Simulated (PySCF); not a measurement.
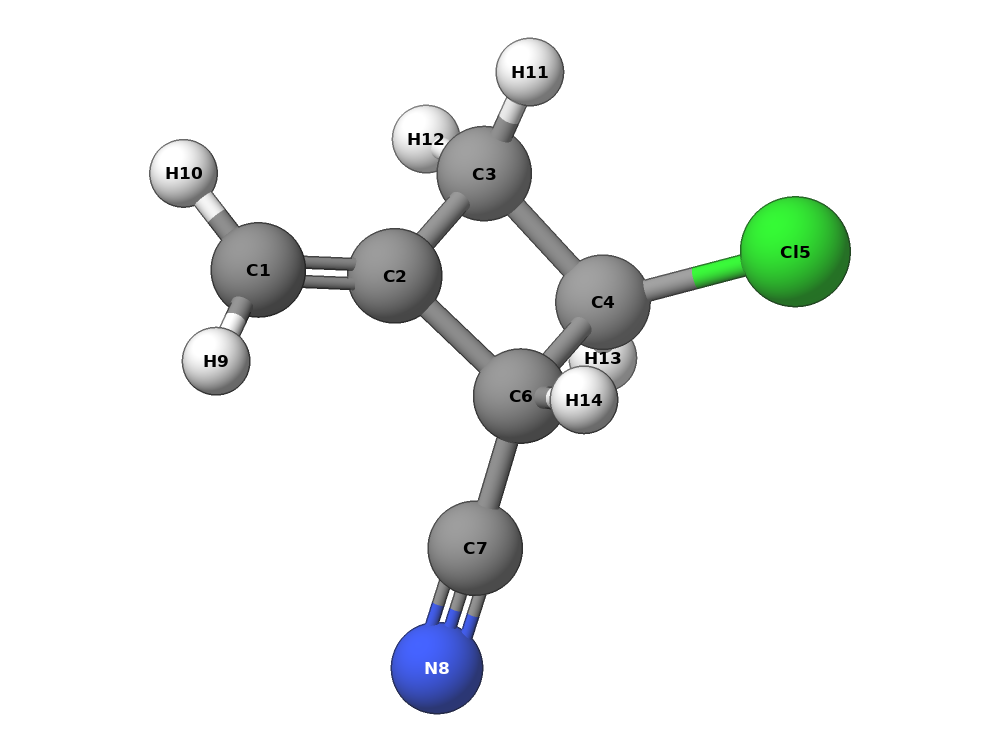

Computed geometry: GFN2-xTB optimisation. No frequency run is at hand to confirm it as a minimum. Properties computed with B3LYP/pcJ-1 indirect spin-spin coupling, non-relativistic, gas phase (PySCF 2.14.0). Isotopes: 13C, 1H, 15N.

Give the spin–spin coupling constants of these pairs, with the number of bonds between them: C7/N8, C6/N8, C2/N8, C4/N8, N8/H14.

| pair | bonds apart | J (Hz) |
| --- | --- | --- |
| C7, N8 | 1 | −21.3 |
| C6, N8 | 2 | 3.3 |
| C2, N8 | 3 | −0.8 |
| C4, N8 | 3 | −1.1 |
| N8, H14 | 3 | −1.6 |

Timing: the B3LYP/pcJ-1 indirect spin-spin coupling run behind this (14 atoms in its input) took 2 min (wall time) on one thread of Arm Neoverse N1, with a peak memory of 1.1 GiB. The host was shared with other jobs, which can slow a run.
